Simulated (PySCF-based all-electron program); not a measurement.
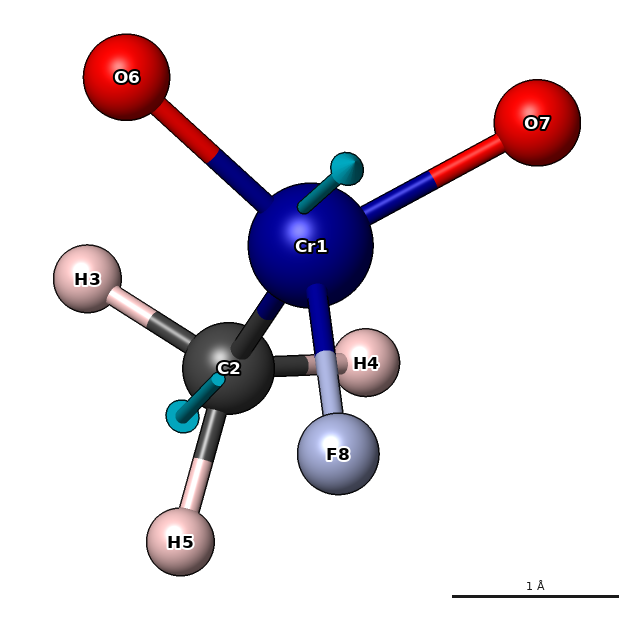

Arrows show the forces on the atoms, 0.3 Å of arrow for 1 eV/Å; forces under a tenth of the largest aren't drawn. Charge 0, singlet. Level of theory: PBE, all-electron, scalar-relativistic (Koelling-Harmon), large uncontracted Gaussian sets (PySCF-based all-electron program).

Which bond do the forces act along most?

Cr1–C2, now 1.818 Å: the forces push its atoms apart, so a first step downhill lengthens it.

List the force components in the frame of the picture (x right, y up, z towards the viewer), in eV/Å.

```csv
atom,Fx,Fy,Fz
Cr1,1.04,0.92,3.64
C2,−0.88,−0.91,−3.48
H3,0.04,−0.08,0.01
H4,−0.04,−0.05,0.08
H5,−0.02,−0.01,0.29
O6,−0.04,0.04,−0.22
O7,−0.09,0.09,−0.23
F8,−0.01,0.00,−0.10
```
